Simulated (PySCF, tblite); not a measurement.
# C2H2BF5O2: geometry, infrared bands and NMR shifts

Aim: predict the infrared bands and NMR shifts of C2H2BF5O2 (`FC(F)OBOC(F)(F)F`).

Programs: tblite 0.8.0 and PySCF 2.14.0, with density-fitted response routines of our own. Each step states its level of theory. These are calculated values for one molecule in the gas phase, unless marked as measured. Atoms are numbered from 0 throughout.

## (1) The starting structure

12 atoms, charge 0, multiplicity 1; geometry from: force field or distance geometry start.

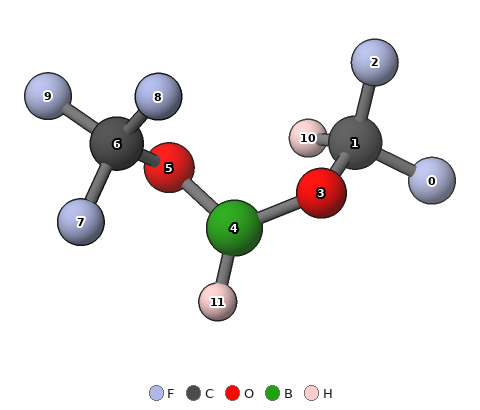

The starting geometry (fluorine light blue, carbon dark grey, oxygen red, boron green, hydrogen pink), atoms numbered; sticks join atoms by distance.

## (2) Optimising the geometry with GFN2-xTB

What the job is given:

```
{"job": {"kind": "relax", "xc": "GFN2-xTB", "basis": "xTB"}, "charge": 0, "multiplicity": 1}
F      3.083400    -0.217300     1.168700
C      1.981500    -0.123800     0.291200
F      2.399400     0.380900    -0.926300
O      1.047700     0.758900     0.778500
B     -0.255800     0.173900     1.073900
O     -0.830500    -0.718500     0.064800
C     -1.784900     0.041400    -0.620100
F     -2.705100     0.438900     0.361500
F     -1.271600     1.065300    -1.340300
F     -2.457000    -0.845500    -1.447700
H      1.547900    -1.138600     0.213000
H     -0.753900     0.183700     2.121500
```

Run with:

```console
$ OMP_NUM_THREADS=1 python probes_run.py task.json out
```

This one command runs all jobs of the session in turn.

The log of the run:

```text
step      E/eV     max force
  0   -1044.50430    3.085
  1   -1045.12512    1.833
  2   -1045.38561    1.359
  3   -1045.46179    0.828
  4   -1045.53902    0.628
  5   -1045.57708    0.672
  6   -1045.64430    0.798
  7   -1045.69495    0.745
  8   -1045.77332    0.808
  9   -1045.85376    0.871
 10   -1045.94641    0.752
 11   -1046.02134    0.599
 12   -1046.08066    0.634
 13   -1046.11985    0.604
 14   -1046.14450    0.433
 15   -1046.16278    0.370
 16   -1046.17325    0.377
 17   -1046.18330    0.284
 18   -1046.19429    0.259
 19   -1046.20313    0.260
 20   -1046.21212    0.253
 21   -1046.21792    0.242
 22   -1046.22352    0.237
 23   -1046.23025    0.250
 24   -1046.23819    0.256
 25   -1046.24652    0.228
 26   -1046.25418    0.258
 27   -1046.26132    0.226
 28   -1046.26828    0.242
 29   -1046.27369    0.224
 30   -1046.27734    0.165
 31   -1046.28032    0.128
 32   -1046.28279    0.141
 33   -1046.28498    0.133
 34   -1046.28693    0.167
 35   -1046.28879    0.108
 36   -1046.29062    0.092
 37   -1046.29178    0.102
 38   -1046.29251    0.095
 39   -1046.29314    0.089
 40   -1046.29386    0.087
 41   -1046.29465    0.084
 42   -1046.29539    0.068
 43   -1046.29594    0.049
 44   -1046.29630    0.045
 45   -1046.29658    0.048
 46   -1046.29685    0.040
 47   -1046.29709    0.033
 48   -1046.29725    0.027
 49   -1046.29735    0.025
 50   -1046.29740    0.023
 51   -1046.29745    0.019
 52   -1046.29751    0.019
 53   -1046.29758    0.021
 54   -1046.29767    0.027
 55   -1046.29780    0.034
 56   -1046.29798    0.038
 57   -1046.29824    0.046
 58   -1046.29855    0.050
 59   -1046.29885    0.046
 60   -1046.29906    0.042
 61   -1046.29920    0.032
 62   -1046.29928    0.022
 63   -1046.29932    0.012
 64   -1046.29934    0.014
 65   -1046.29935    0.017
 66   -1046.29939    0.019
 67   -1046.29946    0.026
 68   -1046.29962    0.040
 69   -1046.29992    0.055
 70   -1046.30041    0.094
 71   -1046.30117    0.125
 72   -1046.30258    0.128
 73   -1046.30457    0.125
 74   -1046.30666    0.126
 75   -1046.27798    0.915
 76   -1046.30852    0.089
 77   -1046.30945    0.051
 78   -1046.31057    0.245
 79   -1046.31190    0.052
 80   -1046.31250    0.070
 81   -1046.31218    0.332
 82   -1046.31410    0.050
 83   -1046.31482    0.068
 84   -1046.31276    0.415
 85   -1046.31624    0.025
 86   -1046.31683    0.031
 87   -1046.31532    0.311
 88   -1046.31756    0.015
 89   -1046.31789    0.027
 90   -1046.31765    0.196
 91   -1046.31837    0.032
 92   -1046.31854    0.039
 93   -1046.31875    0.089
 94   -1046.31891    0.037
 95   -1046.31901    0.013
 96   -1046.31910    0.013
 97   -1046.31911    0.014
 98   -1046.31912    0.005
```

Along the way: (not every step is listed)

```
step  energy from step 0 (eV)  largest force (eV/Å)
   0                   0.0000                3.0846
   1                  -0.6208                1.8329
   2                  -0.8813                1.3591
   3                  -0.9575                0.8279
   4                  -1.0347                0.6284
   5                  -1.0728                0.6716
   6                  -1.1400                0.7978
   7                  -1.1907                0.7450
   8                  -1.2690                0.8080
  16                  -1.6689                0.3771
  24                  -1.7339                0.2555
  32                  -1.7785                0.1413
  40                  -1.7896                0.0867
  48                  -1.7930                0.0272
  56                  -1.7937                0.0383
  64                  -1.7950                0.0144
  72                  -1.7983                0.1277
  80                  -1.8082                0.0698
  88                  -1.8133                0.0148
  93                  -1.8144                0.0892
  94                  -1.8146                0.0369
  95                  -1.8147                0.0135
  96                  -1.8148                0.0132
  97                  -1.8148                0.0139
  98                  -1.8148                0.0050
```

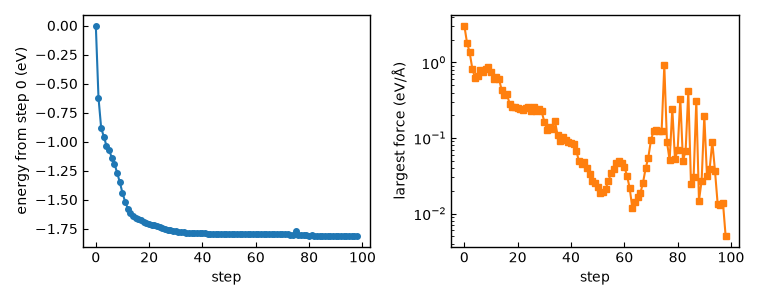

Energy and force, step by step.

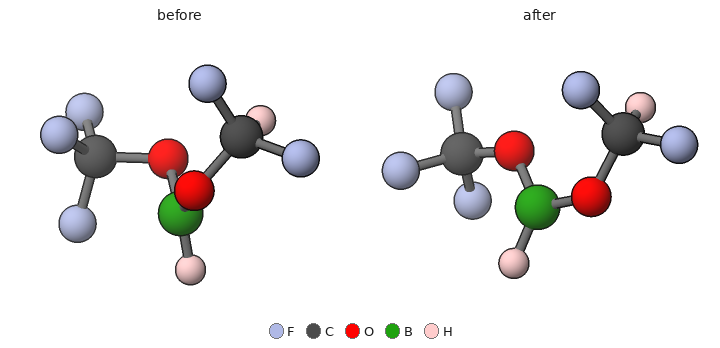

The geometry before (left) and after (right).

Close pairs (by a distance rule), those that changed most:

| bond | before (Å) | after (Å) | change (Å) |
| --- | --- | --- | --- |
| O3–B4 | 1.459 | 1.334 | -0.125 |
| B4–O5 | 1.465 | 1.382 | -0.082 |
| O5–C6 | 1.399 | 1.321 | -0.078 |
| F0–C1 | 1.412 | 1.339 | -0.072 |
| C6–F7 | 1.403 | 1.341 | -0.062 |
| C6–F9 | 1.387 | 1.328 | -0.059 |
| C1–F2 | 1.383 | 1.345 | -0.037 |
| C6–F8 | 1.353 | 1.337 | -0.016 |

The end geometry stands in the next job.

## (3) Infrared spectrum with GFN2-xTB

What the job is given:

```
{"job": {"kind": "ir", "xc": "GFN2-xTB", "basis": "xTB"}, "charge": 0, "multiplicity": 1}
F      3.207022    -0.471812     1.106457
C      2.048374    -0.374993     0.441385
F      2.315154     0.293975    -0.694742
O      1.168322     0.317945     1.218661
B     -0.121300     0.504901     0.933830
O     -0.621061    -0.093084    -0.207662
C     -1.876582    -0.002197    -0.607309
F     -2.749575    -0.460185     0.301201
F     -2.254173     1.250015    -0.883945
F     -2.059839    -0.718053    -1.710382
H      1.707744    -1.390261     0.171653
H     -0.762888     1.143063     1.669545
```

The log of the run:

```text
mode    cm-1     km/mol
  1      22.8      2.72
  2      26.1      1.23
  3      74.5      3.42
  4      95.7      0.59
  5     154.1      0.93
  6     247.3      4.50
  7     328.7      5.94
  8     394.9      2.48
  9     397.5      1.96
 10     451.4     25.31
 11     523.2     15.23
 12     565.4      7.82
 13     566.9      5.41
 14     612.4     34.28
 15     649.0     29.89
 16     777.4     85.12
 17     856.4     58.26
 18     973.5     40.89
 19    1034.2     34.07
 20    1036.6     66.39
 21    1059.9    576.60
 22    1080.1    313.89
 23    1111.4    233.42
 24    1128.8    434.03
 25    1219.4   1109.29
 26    1257.4     55.12
 27    1268.9     52.67
 28    1308.8    139.27
 29    2687.8     52.89
 30    2873.7     30.10
```

The strongest bands and the atoms that carry them (share of the mass-weighted mode):

```csv
cm⁻¹,km/mol,atoms
777,85.1,"H11 62 %, B4 31 %"
1037,66.4,"C1 54 %, F2 29 %"
1060,576.6,"C6 71 %, F8 11 %"
1080,313.9,"C1 56 %, F0 30 %"
1111,233.4,"C6 65 %, F9 16 %"
1129,434.0,"B4 20 %, O3 20 %, C1 19 %, C6 17 %"
1219,1109.3,"C6 35 %, O5 33 %, B4 16 %, H10 10 %"
1309,139.3,"B4 40 %, O3 36 %"
```

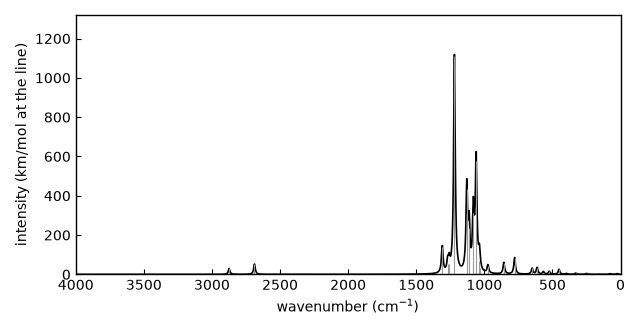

The infrared spectrum from these modes, unscaled. Lines are broadened to a width of 14 cm⁻¹ (Lorentzian).

## (4) NMR shieldings: PBE0/pcSseg-1

Settings changed since step 3:

```diff
@@ -1,2 +1,2 @@
-{"job": {"kind": "ir", "xc": "GFN2-xTB", "basis": "xTB"}, "charge": 0, "multiplicity": 1}
+{"job": {"kind": "nmr", "xc": "PBE0", "basis": "pcSseg-1"}, "charge": 0, "multiplicity": 1}
 F      3.207022    -0.471812     1.106457
```

Method: GIAO PBE0/pcSseg-1 NMR shielding, non-relativistic, gas phase.

The log of the run:

```text
coarse grid: 12104 points
cycle   1  E = -750.8410104986  dE =  1.991e+00  |g| = 1.318e+00  |ddm| = 2.962e+00
cycle   2  E = -750.5942683748  dE =  2.467e-01  |g| = 1.869e+00  |ddm| = 1.388e+00
cycle   3  E = -751.1263448404  dE = -5.321e-01  |g| = 6.642e-02  |ddm| = 8.234e-01
cycle   4  E = -751.1264474063  dE = -1.026e-04  |g| = 6.184e-02  |ddm| = 6.108e-02
cycle   5  E = -751.1270642982  dE = -6.169e-04  |g| = 8.801e-03  |ddm| = 3.264e-02
cycle   6  E = -751.1270755362  dE = -1.124e-05  |g| = 2.277e-03  |ddm| = 5.159e-03
cycle   7  E = -751.1270762618  dE = -7.256e-07  |g| = 7.501e-04  |ddm| = 1.423e-03
final grid: 124808 points
cycle   8  E = -751.2366818083  dE = -6.510e-05  |g| = 9.691e-03  |ddm| = 1.879e-02
cycle   9  E = -751.2366711201  dE =  1.069e-05  |g| = 1.295e-02  |ddm| = 9.816e-03
cycle  10  E = -751.2366971476  dE = -2.603e-05  |g| = 5.332e-04  |ddm| = 5.596e-03
cycle  11  E = -751.2366971870  dE = -3.944e-08  |g| = 3.641e-04  |ddm| = 5.599e-04
cycle  12  E = -751.2366972084  dE = -2.138e-08  |g| = 9.193e-05  |ddm| = 2.091e-04
cycle  13  E = -751.2366972097  dE = -1.357e-09  |g| = 1.885e-05  |ddm| = 5.704e-05
cycle  14  E = -751.2366972098  dE = -4.411e-11  |g| = 7.088e-06  |ddm| = 1.118e-05
converged SCF energy = -751.2366972098

GIAO shielding tensors (ppm)
atom      isotropic    diamagn.    paramagn.     s11        s22        s33       span
  0 F      275.293     466.474    -191.181    182.766    294.236    348.877    166.112
  1 C       67.026     240.472    -173.446     48.530     68.327     84.220     35.690
  2 F      255.979     473.999    -218.021    153.665    270.211    344.059    190.395
  3 O      131.176     393.278    -262.102     32.756    135.131    225.640    192.884
  4 B       76.976     198.406    -121.430     58.998     75.011     96.918     37.920
  5 O      139.991     401.328    -261.337     58.320    149.105    212.547    154.227
  6 C       57.684     235.746    -178.063     54.580     57.687     60.784      6.204
  7 F      231.755     470.490    -238.735    166.087    175.275    353.902    187.815
  8 F      232.335     470.819    -238.484    166.584    178.842    351.581    184.998
  9 F      244.467     469.933    -225.466    182.898    199.411    351.092    168.194
 10 H       24.675      28.744      -4.070     21.182     24.947     27.895      6.713
 11 H       27.117      30.098      -2.981     23.639     27.805     29.907      6.268
```

It took 52 s on 1 thread of Arm Neoverse N1, shared host; peak memory 0.8 GiB.

The references, computed at this level on geometries of the same kind, shield at (ppm): ¹H TMS 31.72, ¹³C TMS 186.9, ¹⁹F CFCl3 170.9, ¹⁷O H2O 336.1, ¹¹B BF3·OEt2 100.1. Their shielding less the atom's gives the shift. The references are single molecules in the gas phase, so shifts against H2O, NH3, PH3, H3PO4 or CFCl3 are not on the usual liquid scales and can be off by tens of ppm. Atoms listed in one row are averaged.

| atoms | environment | σ (ppm) | δ (ppm) | δ scaled to CDCl3 |
| --- | --- | --- | --- | --- |
| C6 | CF3 carbon | 57.7 | 129.2 | 124.2 |
| C1 | sp3 CH bonded to 2 F and O | 67.0 | 119.9 | 115.1 |
| H10 | hydrogen on an sp3 CH bonded to 2 F and O | 24.67 | 7.04 | 6.74 |
| H11 | hydrogen on a boron bonded to 2 O | 27.12 | 4.60 | – |
| F7, F8, F9 | fluorine of an OCF3 group | 236.2 | -65.2 | – |
| F0, F2 | fluorine of a CF2 group | 265.6 | -94.7 | – |
| O3 | oxygen bonded to C, B | 131.2 | 204.9 | – |
| O5 | oxygen bonded to C, B | 140.0 | 196.1 | – |
| B4 | boron bonded to 2 O, H | 77.0 | 23.1 | – |

The scaled column applies a straight-line fit of computed shieldings to shifts measured in CDCl3, and one for carbons that bear F (root-mean-square error 0.16 ppm for H, 1.9 ppm for C).

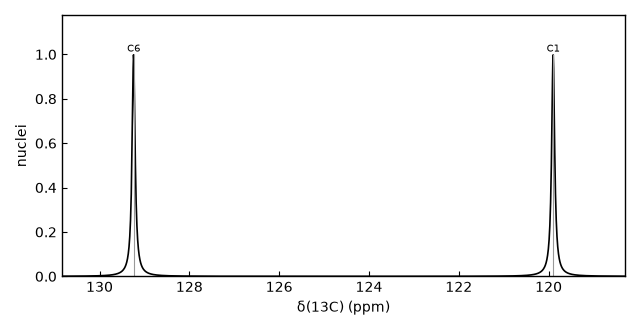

¹³C lines at the computed shifts, without couplings. Lines are broadened to a width of 0.08 ppm (Lorentzian).

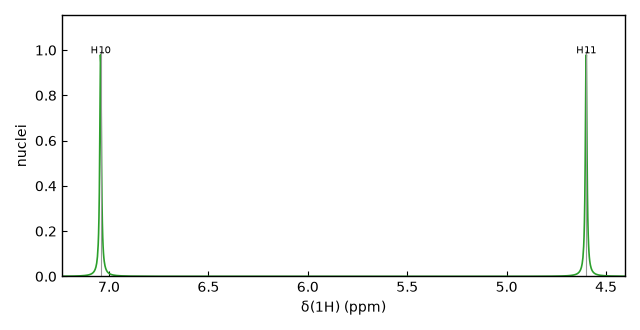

¹H lines at the computed shifts, without couplings. Lines are broadened to a width of 0.01 ppm (Lorentzian).

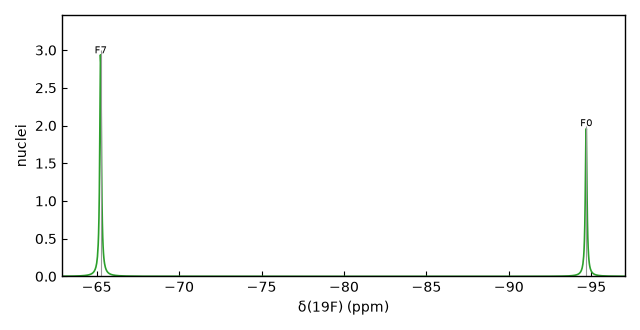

¹⁹F lines at the computed shifts, without couplings. Lines are broadened to a width of 0.12 ppm (Lorentzian).

Charges from the same density, by scheme (e):

| atoms | Mulliken | IAO | Hirshfeld | ESP fit |
| --- | --- | --- | --- | --- |
| F0, F2 | -0.28 | -0.29 | -0.10 | -0.21 |
| C1 | 0.71 | 0.62 | 0.22 | 0.55 |
| O3 | -0.45 | -0.37 | -0.16 | -0.44 |
| B4 | 0.46 | 0.41 | 0.25 | 0.70 |
| O5 | -0.49 | -0.39 | -0.17 | -0.44 |
| C6 | 0.97 | 0.96 | 0.32 | 0.72 |
| F7, F8, F9 | -0.25 | -0.28 | -0.09 | -0.20 |

ESP fit charges:

```csv
atom,value (e)
F0,-0.21
C1,0.55
F2,-0.21
O3,-0.44
B4,0.70
O5,-0.44
C6,0.72
F7,-0.22
F8,-0.20
F9,-0.18
H10,0.06
H11,-0.13
```

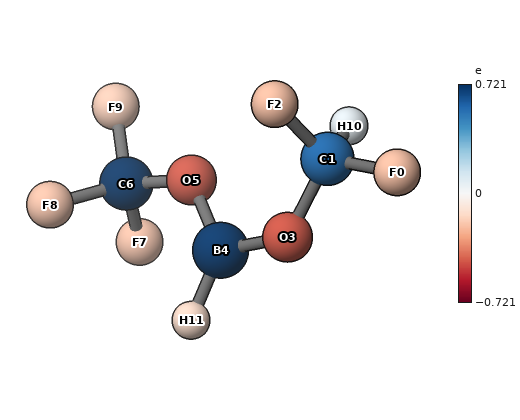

ESP fit charges, as colours on the atoms.

Mayer bond orders: F0–C1 1.02, C1–F2 0.98, C1–O3 0.94, O3–B4 1.20, B4–O5 1.01, O5–C6 1.05, C6–F7 1.01, C6–F8 1.02, C6–F9 1.06.

The fields below are evaluated on a grid from the run's orbitals.

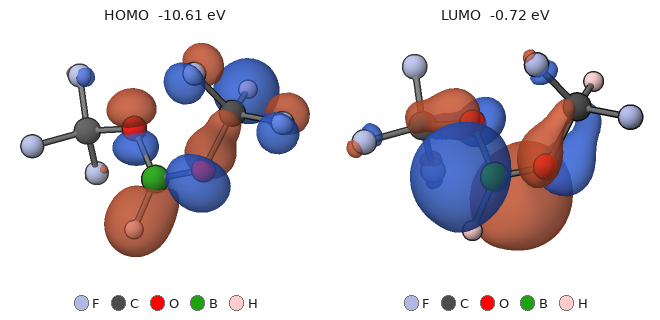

Frontier orbitals at PBE0/pcSseg-1; each surface holds 70 % of the orbital's density, blue and red mark the sign.

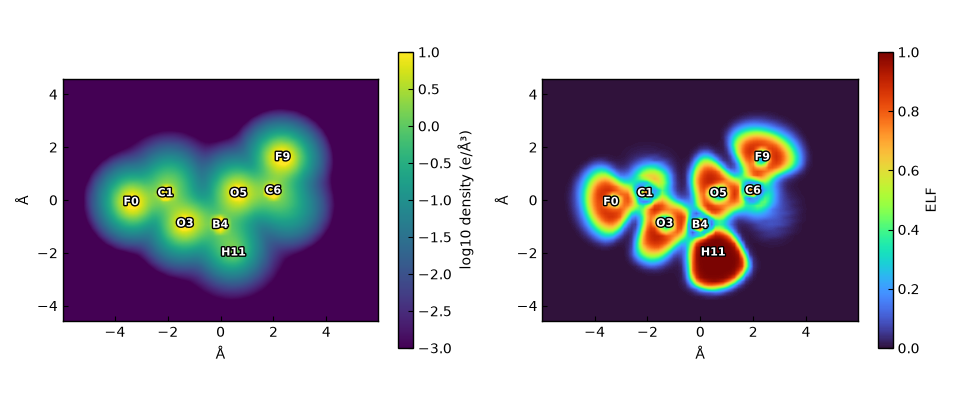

Density (left) and ELF (right) in a plane through or near 8 of the atoms.

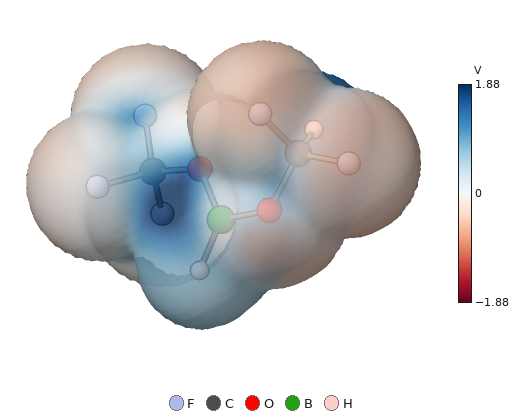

Electrostatic potential on the surface of density 0.002 e/bohr³; red is low, blue high. It runs from -0.57 V near O3 to 1.88 V near B4.

## (5) Results

| quantity | value |
| --- | --- |
| strongest single infrared mode (GFN2-xTB) | 1219 cm⁻¹, 1109 km/mol |
| zero-point energy (GFN2-xTB) | 35.4 kcal/mol |
| ¹³C shifts against TMS (PBE0/pcSseg-1) | 129.2, 119.9 ppm |
| ¹H shifts against TMS (PBE0/pcSseg-1) | 7.04, 4.60 ppm |
| ¹⁹F shifts against CFCl3 (PBE0/pcSseg-1, means over atoms taken as alike) | -65.2, -94.7 ppm |
| ¹⁷O shifts against H2O (PBE0/pcSseg-1) | 204.9, 196.1 ppm |
| ¹¹B shifts against BF3·OEt2 (PBE0/pcSseg-1) | 23.1 ppm |
| surface potential, least and greatest | -0.57 V and 1.88 V |

Relaxing lowered the energy by 1.815 eV in 98 steps; the close pair that moved most is O3–B4, from 1.459 to 1.334 Å. No mode is imaginary among the 30: a minimum at this level. The strongest single mode, at 1219 cm⁻¹, is carried by C6, O5, B4, H10. Unscaled tight-binding wavenumbers are off by several per cent, some by more. Its intensities can rank the bands wrongly. H10 (hydrogen on an sp3 CH bonded to 2 F and O) lies farthest downfield among hydrogen, at 7.04 ppm; its carbon carries F and O, an electronegative neighbour. At PBE0/pcSseg-1: Shielding is most anisotropic at O3 (span 193 ppm, paramagnetic term -262 ppm). At PBE0/pcSseg-1, counted by nearest atom on the grid, the HOMO lies on O3 25 %; H10, H11 about 16 % each, the LUMO on B4 50 %; H11 16 %.
